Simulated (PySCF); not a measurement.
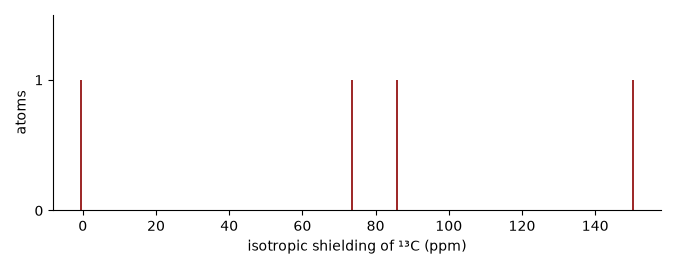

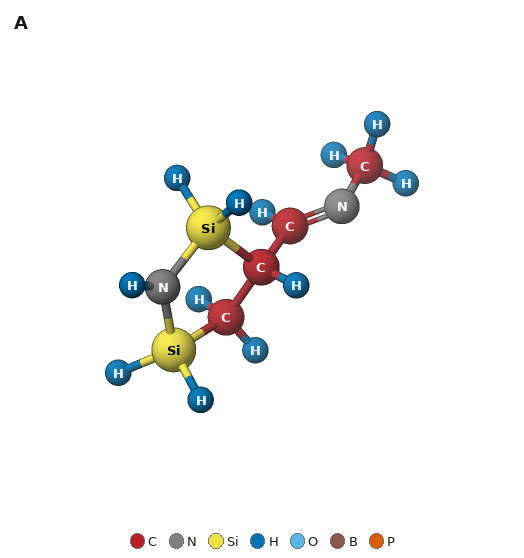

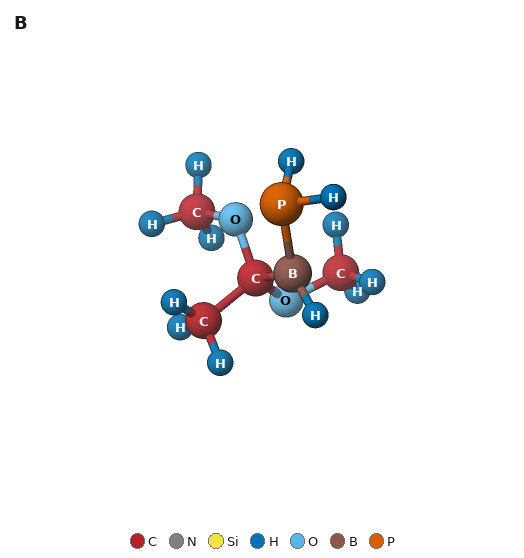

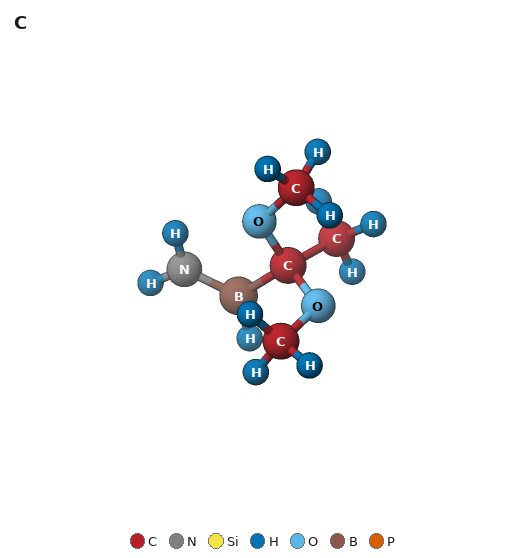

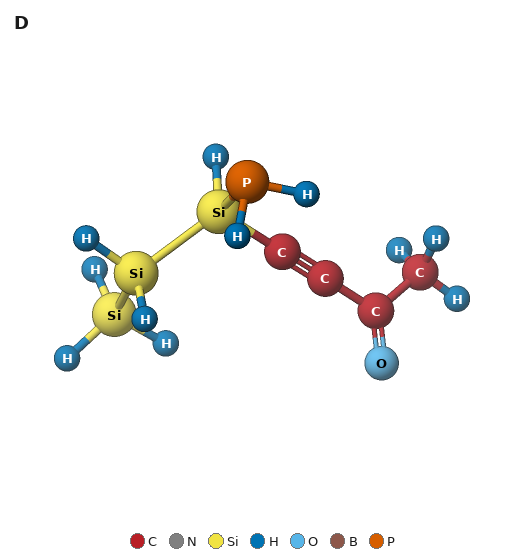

The sticks are computed shieldings of one of the molecules, for one fixed geometry (GFN2-xTB) with near-equal lines merged to their mean. Low shielding means a high chemical shift. Method: GIAO PBE0/pcSseg-1 NMR shielding, non-relativistic, gas phase (PySCF 2.14.0).

> Which molecule gives this pattern?

D, `CC(=O)C#C[Si@H](P)[SiH2][SiH3]`. Its 4 C atoms give lines at −0.6, 73.5, 85.9, 150.3 ppm.

The geometry is semi-empirical. Around B, P, Si such bond lengths and angles can be off by a tenth of an ångström or more and by several degrees, and values that hang on the shape move with them.

Cost: 4 timed runs behind this (PBE0/pcSseg-1 NMR shielding; inputs of 20 atoms) took 62 s to 1.8 min of wall time each, on one thread of Arm Neoverse N1. The hosts were shared, so the times are rough.
